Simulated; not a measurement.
# The 2H-WTe2 bilayer (2H stacking) under a gate

How does the 2H-WTe2 bilayer (2H stacking) take up charge from its gate?

Program: an electronic-structure code. Level of theory: plane-wave DFT, PBE-D3(BJ), built-in PAW. Results are calculated unless marked as measured.

### Step 1. The structure

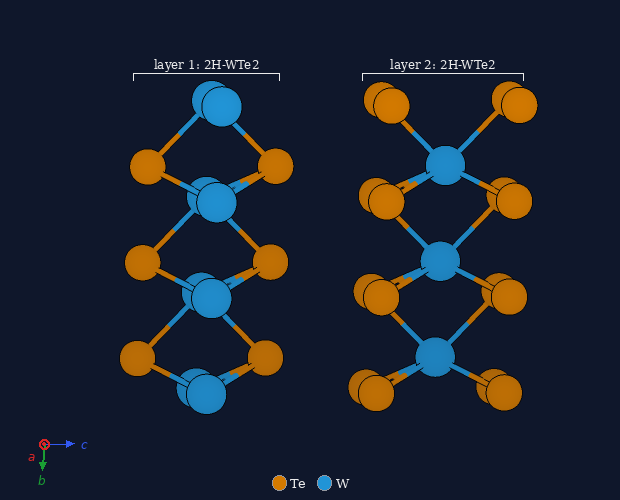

The cell as given, from the side, with the c axis across the page (tellurium orange, tungsten blue). 1×3×1 cells are drawn. Bonds to atoms that aren't drawn are left out. Some periodic images of atoms are drawn too.

The cell holds 6 atoms: 4 Te and 2 W. Cell: a = 3.550 Å, b = 3.550 Å, c = 53.567 Å, α = 90.0°, β = 90.0°, γ = 120.0°. Regions: layer 1: 2H-WTe2, 3 atoms (2 Te and 1 W); layer 2: 2H-WTe2, 3 atoms (2 Te and 1 W). Vacuum lies along c.

### Step 2. Relaxation

The starting cell is a guess, so the in-plane lattice and the atoms are relaxed first, with the slab cut off from its images along the normal.

Contents of input.yaml:

```yaml
crystal:
  lattice:
    - [3.55, 0.0, 0.0]
    - [-1.775, 3.0743901834, 0.0]
    - [0.0, 0.0, 53.5672636854]
  atoms:
    - { symbol: Te, position: [0.3333333333, 0.6666666667, 0.3948306959] }
    - { symbol: W, position: [0.0, 0.0, 0.4320141506] }
    - { symbol: Te, position: [0.3333333333, 0.6666666667, 0.4691976053] }
    - { symbol: Te, position: [0.0, 0.0, 0.5308023947] }
    - { symbol: W, position: [0.3333333333, 0.6666666667, 0.5679858494] }
    - { symbol: Te, position: [0.0, 0.0, 0.6051693041] }
  periodic: [true, true, false]
kpoints:
  mp_grid: { grid: [12, 12, 1] }
hamiltonian:
  xc: pbe
  dispersion: d3bj
scf:
  occupations: { method: fermi_dirac, width: 0.05 }
  convergence: { dr2_threshold: 1.0e-09 }
relax:
  f_tol: 0.004
  max_steps: 90
  cell: {}
output:
  write_potential: true
  write_density: true
  volumetric_format: npy
```

Launch:

```console
> dft run input.yaml --threads 4 --pin off --max-ram 16384MiB --backend cpu --events-out ev --progress --plain --runs-dir out
```

Numbers of over 12 decimals in the logs are rounded to 6 here.

The log of the run:

```text
Warning: relax.cell: scf.convergence.dr2_threshold = 1e-9 eV is looser than the 1.32656342382e-10 eV advised for a relaxation that steers and ends on the stress (1e-10 eV for each atom of the cell: 6, times the square of relax.cell.stress_2d_tol = 0.05 N/m over 21.3 Å (the atoms' height at the walk's start and 5 Å past either face), 2.351e-2 GPa, over a crystal's default 0.05). What an SCF threshold leaves in a stress goes as its square root, and in the free energy as the threshold itself, and one threshold admits the most on a small cell: [figures from the program's tests cut] Set scf.convergence.dr2_threshold to 1.32656342382e-10 eV or tighter. [rest of the remark cut]
Engine: dft, x86_64-unknown-linux-gnu
Pseudopotentials: kind: paw
Pseudopotential: Te, paw, valence charge 16, recommended cutoff 420 eV (normal), Te.paw
Pseudopotential: W, paw, valence charge 14, recommended cutoff 420 eV (normal), W.paw
Functional definition: PBE
  parameter kappa = 0.804
  parameter beta = 0.066725
  exchange = pbe_x(kappa = kappa, mu = beta*pi^2/3)
  correlation = pbe_c(beta = beta)
Crystal: 6 atoms, lattice volume = 584.638 Å³
Basis set: ecut = 420 eV, 11297 PW (Γ), exchange–correlation on 48×48×720 points (8 copies of the dense FFT grid, shifted against one another)
Bands: 56, of which v1, the nominal top of the filled ones, is band 46 counted from 1 (45 counted from 0)
Symmetry: 12 space group operations
Space group: P-3m1 (ITA 164), of the structure as read, at distance tolerance 8.4e-5 Å
k-points: 19 of 144
Non-local potential: Te, projectors of the file, l = 0: 2, l = 1: 2, l = 2: 2, l = 3: 2
Non-local potential: W, projectors of the file, l = 0: 3, l = 1: 2, l = 2: 2, l = 3: 1
PAW form: soft (Blöchl's): semilocal exchange-correlation on the pseudo side does not see the compensation charge
PAW one-centre angular grid: Te, 590 points (default); XC on 64 Gauss nodes
PAW one-centre angular grid: W, 590 points (default); XC on 64 Gauss nodes
Initial density: superposition of atomic densities (neutral atoms: chi_scale 0, normalization atom), corrected by the library's trained network
Initial wavefunctions: pseudopotential atomic-orbital guess
Functional: x = pbe(κ = 0.804, μ = 0.219515), c = pbe(β = 0.066725)
SCF iter   1: F=—  HF=-48691.701483 eV  |F-HF|=—  |Δ(HF+E_count)|=         —  Δρ=2.38e-3  dr2=1.07e-1  ethr=1.77e-3  ⟨swp⟩=16.7  Hψ=6704  notcnv=0
preconditioner: auto → Resta (q_TF=auto, 2.005 Å⁻¹)  ε∞=2.7  [insulator: Δε(μ)=0.716 eV  Ē_g=7.014 eV  σ=0.050 eV  W_gap=1.00  n_scr=34 (ndim 8)  ℏωp=9.2 eV  f_vac=0.715  D(μ)=0.00/eV (n_scr^D=0)  ε∞_Penn≈2.7  vacuum switching on, ρ_ref=3.6e-3 e/Å³]
SCF iter   2: F=—  HF=-48691.720803 eV  |F-HF|=—  |Δ(HF+E_count)|=   1.93e-2  Δρ=1.89e-3  dr2=3.17e-1  ethr=1.16e-4  ⟨swp⟩=4.1  Hψ=2164  notcnv=0  defer=36
SCF iter   3: F=—  HF=-48691.702301 eV  |F-HF|=—  |Δ(HF+E_count)|=   1.85e-2  Δρ=1.05e-3  dr2=1.61e-2  ethr=1.16e-4  ⟨swp⟩=3.7  Hψ=1696  notcnv=0  defer=36
SCF iter   4: F=—  HF=-48691.704186 eV  |F-HF|=—  |Δ(HF+E_count)|=   1.89e-3  Δρ=3.30e-4  dr2=1.82e-3  ethr=1.75e-5  ⟨swp⟩=2.8  Hψ=1423  notcnv=0  defer=36
SCF iter   5: F=—  HF=-48691.704315 eV  |F-HF|=—  |Δ(HF+E_count)|=   1.29e-4  Δρ=2.22e-4  dr2=1.29e-3  ethr=1.98e-6  ⟨swp⟩=3.0  Hψ=1598  notcnv=0  defer=36
SCF iter   6: F=—  HF=-48691.704236 eV  |F-HF|=—  |Δ(HF+E_count)|=   7.93e-5  Δρ=1.01e-4  dr2=2.47e-4  ethr=1.40e-6  ⟨swp⟩=2.1  Hψ=1256  notcnv=0  defer=36
SCF iter   7: F=—  HF=-48691.704221 eV  |F-HF|=—  |Δ(HF+E_count)|=   1.47e-5  Δρ=2.15e-5  dr2=9.25e-6  ethr=2.68e-7  ⟨swp⟩=2.7  Hψ=1510  notcnv=0  defer=36
SCF iter   8: F=—  HF=-48691.704204 eV  |F-HF|=—  |Δ(HF+E_count)|=   1.71e-5  Δρ=4.79e-6  dr2=5.75e-7  ethr=1.01e-8  ⟨swp⟩=3.1  Hψ=1548  notcnv=0  defer=36
SCF iter   9: F=—  HF=-48691.704260 eV  |F-HF|=—  |Δ(HF+E_count)|=   5.63e-5  Δρ=7.86e-7  dr2=8.58e-9  ethr=6.25e-10  ⟨swp⟩=3.3  Hψ=1918  notcnv=0  defer=36
SCF iter  10: F=-48691.704260 eV  HF=-48691.704260 eV  |F-HF|=2.15e-9  |Δ(HF+E_count)|=   1.05e-8  Δρ=2.15e-7  dr2=3.28e-10  ethr=1.09e-12  ⟨swp⟩=11.2  Hψ=9449  notcnv=0
SCF 1 converged in 10 iterations: F = -48691.704260 eV  dr2 = 3.28e-10
  greatest PAW one-centre occupation: 1.000 electrons in one spin orbital (limit 2), on the W atom at site 4 (counted from 0), in its partial waves of l = 0
relax step   1: F+E_penalty+E_count = -48691.70426043 eV  Δ(F+E_penalty+E_count) = +0.000e0 eV  max|allowed force component| = 2.106e0 eV/Å  Δτ_max = 0.0000 Å  P = -11.119 N/m  Ω = 584.638 Å³  fix = [c, alpha, beta]  reactions: c -0.000 N/m  (10 SCF iters, accepted)
Crystal: 6 atoms, lattice volume = 574.429 Å³
Basis set: ecut = 420 eV, 11177 PW (Γ), exchange–correlation on 48×48×720 points (8 copies of the dense FFT grid, shifted against one another)
Initial density: handed on by an earlier stage of this run
Initial wavefunctions: those handed on with the density
iter 1 solved again at ethr=7.69e-4 eV; its pass at ethr=3.10e-3 eV (dr2=7.08e-1 eV) is discarded
SCF iter   1: F=—  HF=-48692.626683 eV  |F-HF|=—  |Δ(HF+E_count)|=         —  Δρ=7.67e-3  dr2=7.17e-1  ethr=7.69e-4  ⟨swp⟩=2.1  Hψ=7271  notcnv=0
preconditioner: auto → Resta (q_TF=auto, 2.011 Å⁻¹)  ε∞=2.5  [insulator: Δε(μ)=0.999 eV  Ē_g=7.580 eV  σ=0.050 eV  W_gap=1.00  n_scr=34 (ndim 8)  ℏωp=9.3 eV  f_vac=0.722  D(μ)=0.00/eV (n_scr^D=0)  ε∞_Penn≈2.5  vacuum switching on, ρ_ref=4.2e-3 e/Å³]
SCF iter   2: F=—  HF=-48692.612918 eV  |F-HF|=—  |Δ(HF+E_count)|=   1.38e-2  Δρ=5.69e-3  dr2=7.08e-1  ethr=7.69e-4  ⟨swp⟩=4.3  Hψ=1962  notcnv=0
SCF iter   3: F=—  HF=-48692.525127 eV  |F-HF|=—  |Δ(HF+E_count)|=   8.78e-2  Δρ=2.36e-3  dr2=2.60e-2  ethr=7.69e-4  ⟨swp⟩=3.8  Hψ=1858  notcnv=0  defer=43
SCF iter   4: F=—  HF=-48692.518981 eV  |F-HF|=—  |Δ(HF+E_count)|=   6.15e-3  Δρ=4.06e-4  dr2=7.81e-4  ethr=2.82e-5  ⟨swp⟩=3.4  Hψ=1782  notcnv=0  defer=46
SCF iter   5: F=—  HF=-48692.519050 eV  |F-HF|=—  |Δ(HF+E_count)|=   6.86e-5  Δρ=1.33e-4  dr2=1.44e-3  ethr=8.49e-7  ⟨swp⟩=3.7  Hψ=2301  notcnv=0  defer=46
SCF iter   6: F=—  HF=-48692.518944 eV  |F-HF|=—  |Δ(HF+E_count)|=   1.06e-4  Δρ=6.06e-5  dr2=7.03e-5  ethr=8.49e-7  ⟨swp⟩=2.9  Hψ=1345  notcnv=0  defer=46
SCF iter   7: F=—  HF=-48692.519005 eV  |F-HF|=—  |Δ(HF+E_count)|=   6.08e-5  Δρ=1.76e-5  dr2=3.30e-6  ethr=7.64e-8  ⟨swp⟩=2.9  Hψ=1517  notcnv=0  defer=46
SCF iter   8: F=—  HF=-48692.519063 eV  |F-HF|=—  |Δ(HF+E_count)|=   5.82e-5  Δρ=3.22e-6  dr2=1.39e-7  ethr=3.59e-9  ⟨swp⟩=3.3  Hψ=1999  notcnv=0  defer=46
[...]
SCF iter   7: F=—  HF=-48692.572448 eV  |F-HF|=—  |Δ(HF+E_count)|=   1.35e-5  Δρ=3.06e-5  dr2=3.24e-5  ethr=1.31e-7  ⟨swp⟩=3.3  Hψ=1698  notcnv=0  defer=13
SCF iter   8: F=—  HF=-48692.572439 eV  |F-HF|=—  |Δ(HF+E_count)|=   8.91e-6  Δρ=8.86e-6  dr2=1.10e-6  ethr=3.52e-8  ⟨swp⟩=2.6  Hψ=1326  notcnv=0  defer=13
SCF iter   9: F=—  HF=-48692.572497 eV  |F-HF|=—  |Δ(HF+E_count)|=   5.81e-5  Δρ=2.20e-6  dr2=5.45e-8  ethr=1.19e-9  ⟨swp⟩=3.1  Hψ=2142  notcnv=0  defer=13
SCF iter  10: F=—  HF=-48692.572497 eV  |F-HF|=—  |Δ(HF+E_count)|=   1.98e-8  Δρ=5.19e-7  dr2=3.04e-9  ethr=5.93e-11  ⟨swp⟩=3.6  Hψ=2051  notcnv=0  defer=13
SCF iter  11: F=-48692.572497 eV  HF=-48692.572497 eV  |F-HF|=1.75e-10  |Δ(HF+E_count)|=   3.14e-9  Δρ=1.43e-7  dr2=2.56e-10  ethr=1.09e-12  ⟨swp⟩=13.1  Hψ=8303  notcnv=0
SCF 3 converged in 11 iterations: F = -48692.572497 eV  dr2 = 2.56e-10
relax step   3: F+E_penalty+E_count = -48692.57249675 eV  Δ(F+E_penalty+E_count) = -5.343e-2 eV  max|allowed force component| = 9.453e-2 eV/Å  Δτ_max = 0.1935 Å  P = +0.131 N/m  Ω = 566.796 Å³  energy of the carried Pulay correction = +9.386e-4 eV  fix = [c, alpha, beta]  reactions: c +0.000 N/m  (11 SCF iters, accepted)
[...]
relax step   4: F+E_penalty+E_count = -48692.57635774 eV  Δ(F+E_penalty+E_count) = -3.861e-3 eV  max|allowed force component| = 5.950e-3 eV/Å  Δτ_max = 0.0484 Å  P = +0.028 N/m  Ω = 569.640 Å³  energy of the carried Pulay correction = +7.870e-4 eV  fix = [c, alpha, beta]  reactions: c +0.000 N/m  (10 SCF iters, accepted)
[...]
relax step   5: F+E_penalty+E_count = -48692.57638457 eV  Δ(F+E_penalty+E_count) = -2.683e-5 eV  max|allowed force component| = 7.174e-3 eV/Å  Δτ_max = 0.0087 Å  P = +0.018 N/m  Ω = 569.702 Å³  energy of the carried Pulay correction = +7.837e-4 eV  fix = [c, alpha, beta]  reactions: c +0.000 N/m  (9 SCF iters, accepted)
[...]
relax step   6: F+E_penalty+E_count = -48692.57639498 eV  Δ(F+E_penalty+E_count) = -1.041e-5 eV  max|allowed force component| = 6.455e-4 eV/Å  Δτ_max = 0.0027 Å  P = +0.006 N/m  Ω = 569.830 Å³  energy of the carried Pulay correction = +7.769e-4 eV  fix = [c, alpha, beta]  reactions: c +0.000 N/m  (8 SCF iters, accepted)
Initial wavefunctions: pseudopotential atomic-orbital guess (no wavefunctions were taken with the density)
iter 1 solved again at ethr=3.63e-7 eV; its pass at ethr=3.10e-3 eV (dr2=3.34e-4 eV) is discarded
SCF iter   1: F=—  HF=-48692.575500 eV  |F-HF|=—  |Δ(HF+E_count)|=         —  Δρ=1.98e-5  dr2=3.12e-7  ethr=3.63e-7  ⟨swp⟩=6.1  Hψ=11680  notcnv=0
eigensolver tolerance schedule: the retry pair's looser diagonalisation over-reported the residual by 1068.54 of it (diagonalisation noise at 0.14 of the residual, at the tolerance the schedule requests for it); recorded, not acted on — ethr = c·dr2/N_el stays at c = 1.0e-1
SCF iter   2: F=—  HF=-48692.575554 eV  |F-HF|=—  |Δ(HF+E_count)|=   5.35e-5  Δρ=1.01e-5  dr2=8.56e-8  ethr=3.39e-10  ⟨swp⟩=5.0  Hψ=3341  notcnv=0
SCF iter   3: F=—  HF=-48692.575554 eV  |F-HF|=—  |Δ(HF+E_count)|=   1.04e-7  Δρ=2.37e-6  dr2=9.64e-8  ethr=9.30e-11  ⟨swp⟩=3.0  Hψ=2142  notcnv=0
SCF iter   4: F=—  HF=-48692.575554 eV  |F-HF|=—  |Δ(HF+E_count)|=   7.23e-9  Δρ=1.21e-6  dr2=1.21e-8  ethr=9.30e-11  ⟨swp⟩=2.9  Hψ=1661  notcnv=0
SCF iter   5: F=—  HF=-48692.575554 eV  |F-HF|=—  |Δ(HF+E_count)|=  3.93e-10  Δρ=4.05e-7  dr2=3.97e-9  ethr=1.31e-11  ⟨swp⟩=3.2  Hψ=1716  notcnv=0
SCF iter   6: F=-48692.575554 eV  HF=-48692.575554 eV  |F-HF|=1.75e-10  |Δ(HF+E_count)|=  4.95e-10  Δρ=1.69e-7  dr2=5.95e-11  ethr=1.09e-12  ⟨swp⟩=16.7  Hψ=9918  notcnv=0
SCF 7 converged in 6 iterations: F = -48692.575554 eV  dr2 = 5.95e-11
relax step   7: F+E_penalty+E_count = -48692.57555388 eV  Δ(F+E_penalty+E_count) = +8.411e-4 eV  max|allowed force component| = 7.171e-4 eV/Å  Δτ_max = 0.0000 Å  P = +0.009 N/m  Ω = 569.830 Å³  fix = [c, alpha, beta]  reactions: c +0.000 N/m  stress off target by 9.49e-3 N/m on what of the cell is left free  SCF on the basis re-selected at this cell (its energy is not comparable with the rows above)  (6 SCF iters)
basis re-selected at this cell: Δ(F+E_penalty+E_count) = +8.411e-4 eV, ΔP = +0.003 N/m vs the last step (what re-selecting the basis moved, of the pressure what is left beyond the Pulay correction that the steps carried, after the strain that the cell walked since its last selection, with what the two solves' SCF thresholds leave and, on support functions, any second-order correction that the steps lacked; it is no m [...]
WARN: The output density's exchange-correlation potential varies sharply where the density is thin. Do not read a vacuum level from v_tot or v_xc, or from such a field of the output density. On a cell that repeats whose density bears no net charge and no dipole along the vacuum's axis use v_es (v_loc + v_h of the components); under efield.dipole_correction with no amplitude use v_es + v_field, which holds any externa [...]
SCF converged after 6 iterations
Free energy (F): -48692.575554 eV
Harris-Foulkes:  -48692.575554 eV  (|F-HF|=1.75e-10)
Internal energy: -48692.575550 eV  (E = F + TS)
E sigma→0 (E₀):  -48692.575552 eV
Entropy (-TS):   -0.000004 eV (-0.001 meV/atom)
Fermi energy:    -4.089056 eV
--- Per-component energies (eV) ---
  E_band       = -2811.497515
  E_kinetic    = 1627.518001
  E_local      = -656318.145066  (includes V_loc(G=0)·N_el)
  E_nonlocal   = -1236.570082
  E_hartree    = 327892.789601
  E_xc         = -1032.305539
  E_vxc        = -896.102812  (∫ρ·V_xc dr)
  E_paw        = -35776.983208  (= ΣΔE_a)
  E_vpaw       = -1773.776745  (= ΣTr[D̂ρ^β])
  E_aug_tail   = -0.000819  (compensation charges beyond the density's cutoff)
  E_ewald      = 316153.915204
  E_disp       = -2.793642  (pairwise vdW)
  E_smearing   = -0.000004  (= −TS)
  E_closure    = -0.000000  (closes the sum)
  Σ components = -48692.575554   (vs F -48692.575554, Δ=0.00e0)
--- Forces (eV/Å), atoms counted from 1 ---
  atom   1  Te     0.00000000     0.00000000    -0.00071713
  atom   2  W      0.00000000    -0.00000000     0.00022028
  atom   3  Te     0.00000000     0.00000000    -0.00014308
  atom   4  Te     0.00000000    -0.00000000     0.00014308
  atom   5  W      0.00000000     0.00000000    -0.00022028
  atom   6  Te    -0.00000000    -0.00000000     0.00071713
  max |Σ_I F_I| component: 5.78e-18 eV/Å
--- 2D stress c σ (N/m, compression-positive) ---
        0.009495       0.000000      -0.000000
        0.000000       0.009495       0.000000
       -0.000000       0.000000       0.000000
  P = ½ c Tr σ = 0.0095 N/m
--- Band table (eV; the first three rows and the last of 19) ---
  k-point 0: bands = [... 42 lower, -5.4670, -5.4670, -5.4350, -4.6008, -1.5439, -1.5439, -1.4357, -1.4357, ... 6 higher]
  k-point 1: bands = [... 42 lower, -5.5667, -5.4700, -5.3874, -4.6630, -1.8735, -1.8201, -1.7632, -1.7080, ... 6 higher]
  k-point 2: bands = [... 42 lower, -5.8503, -5.5850, -5.4298, -5.0196, -2.6593, -2.4833, -2.2555, -2.0931, ... 6 higher]
  k-point 18: bands = [... 42 lower, -6.6083, -6.6083, -4.7723, -4.5752, -3.4326, -3.4326, -3.0196, -2.3464, ... 6 higher]
  the weakly bound empty levels are not read free of the cell's end (no_gap_told)
--- Relaxed structure (6 steps of the walk, 6 accepted, 1 SCFs on fresh bases) ---
  F+E_penalty+E_count = -48692.57555388 eV   max|allowed force component| = 7.171e-4 eV/Å   (the final SCF, on the basis selected at the relaxed cell)
  cell:  # Å, volume = 569.8302 Å³
    - [3.504755, 0, 0]
    - [-1.752378, 3.035207, 0]
    - [0, 0, 53.5672636854]
  atoms:
    - { symbol: Te, position: [0.333333, 0.666667, 0.401842] }
    - { symbol: W, position: [1.0503519116860857e-17, -4.838190080858177e-17, 0.435896] }
    - { symbol: Te, position: [0.333333, 0.666667, 0.469979] }
    - { symbol: Te, position: [9.000036969648685e-18, -5.13888651030061e-17, 0.530021] }
    - { symbol: W, position: [0.333333, 0.666667, 0.564104] }
    - { symbol: Te, position: [6.991484915949063e-18, -5.540596921040537e-17, 0.598158] }
```

The job ended after 52 s (4 threads of Intel Xeon Platinum 8488C (Sapphire Rapids), shared host; peak memory 1.5 GiB; 3.3 min of CPU time).

Relaxation path:

| step | energy less that of the first step (eV) | largest force component (eV/Å) | volume (Å³) |
| --- | --- | --- | --- |
| 1 | 0.0000 | 2.1063 | 584.64 |
| 2 | -0.8148 | 0.3454 | 574.43 |
| 3 | -0.8682 | 0.0945 | 566.80 |
| 4 | -0.8721 | 0.0060 | 569.64 |
| 5 | -0.8721 | 0.0072 | 569.70 |
| 6 | -0.8721 | 0.0006 | 569.83 |
| 7* | -0.8713 | 0.0007 | 569.83 |

Relaxation steps marked * repeat the geometry before them on a plane-wave basis chosen anew for their cell, so energy and pressure can jump there.

Forces are held to the 12 operations that the run works with; a distortion that breaks them can't arise in this run.

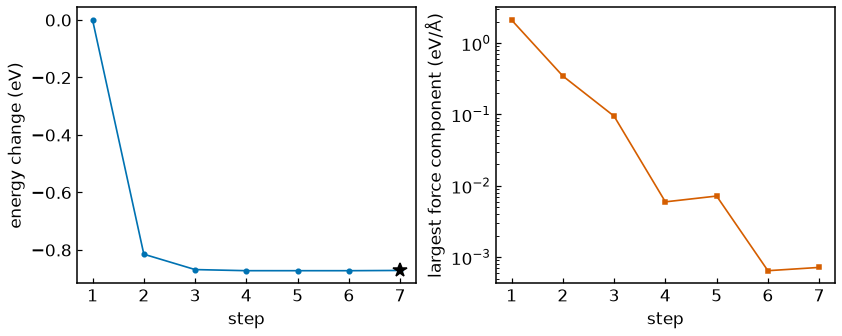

Energy and largest force along the relaxation. Stars mark steps on a basis chosen anew.

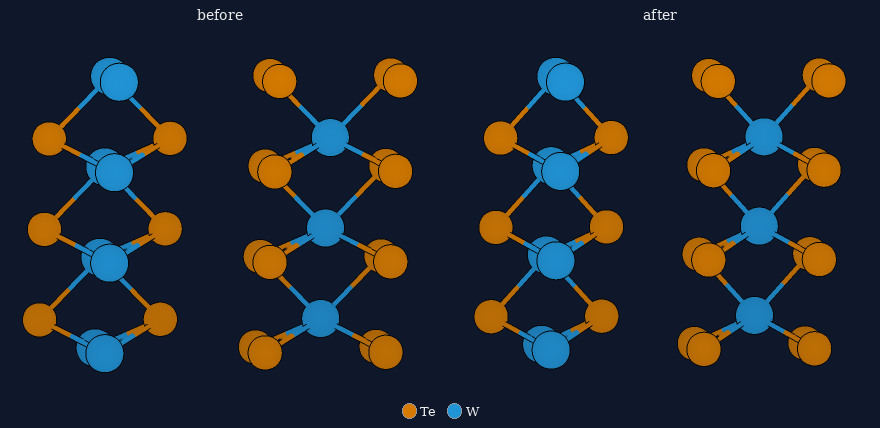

Before and after, at one scale. Bonds to atoms that aren't drawn are left out.

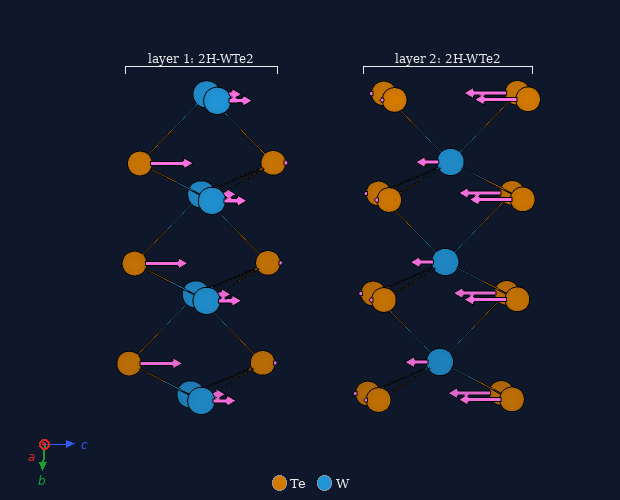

Displacements in the relaxation, exaggerated, measured against the changing cell; the longest in the cell stands for 0.38 Å. Bonds to atoms that aren't drawn are left out. 1×3×1 cells are drawn. Some periodic images of atoms are drawn too.

| cell as run | before | after | change |
| --- | --- | --- | --- |
| a (Å) | 3.550 | 3.505 | -1.3 % |
| b (Å) | 3.550 | 3.505 | -1.3 % |

The atoms that moved most (Å, along periodic axes as changes of fractional coordinates times the final cell, across vacuum about the mean position):

| atom | dx | dy | dz | length |
| --- | --- | --- | --- | --- |
| Te6 | 0.000 | 0.000 | -0.376 | 0.376 |
| Te1 | 0.000 | 0.000 | 0.376 | 0.376 |
| W5 | 0.000 | 0.000 | -0.208 | 0.208 |
| W2 | 0.000 | 0.000 | 0.208 | 0.208 |
| Te3 | 0.000 | 0.000 | 0.042 | 0.042 |
| Te4 | 0.000 | 0.000 | -0.042 | 0.042 |

The relaxed structure:

```xyz
6
Lattice="3.5048 0.0000 0.0000 -1.7524 3.0352 0.0000 0.0000 0.0000 53.5673" Properties=species:S:1:pos:R:3
Te    0.0000    2.0235   21.5256
W     0.0000    0.0000   23.3498
Te    0.0000    2.0235   25.1755
Te    0.0000    0.0000   28.3918
W     0.0000    2.0235   30.2175
Te    0.0000    0.0000   32.0417
```

The lattice constant a goes from 3.550 to 3.505 Å.

(Continued in part 2 of 3.)

[Logs are printed without paths, hosts, clocks, repeated set-up lines and the standing remarks that a program may print on its own settings, such as how far it seeks lower states.]

[Hosts, paths, dates, database ids (printed as entryN), source tags and the programs' standing remarks are cut or masked in the printed files.]

[Maps of the electrostatic potential energy from the program leave out the sawtooth potential of an applied field or a dipole correction, so their vacuum need not be flat; planar profiles and work functions include it.]
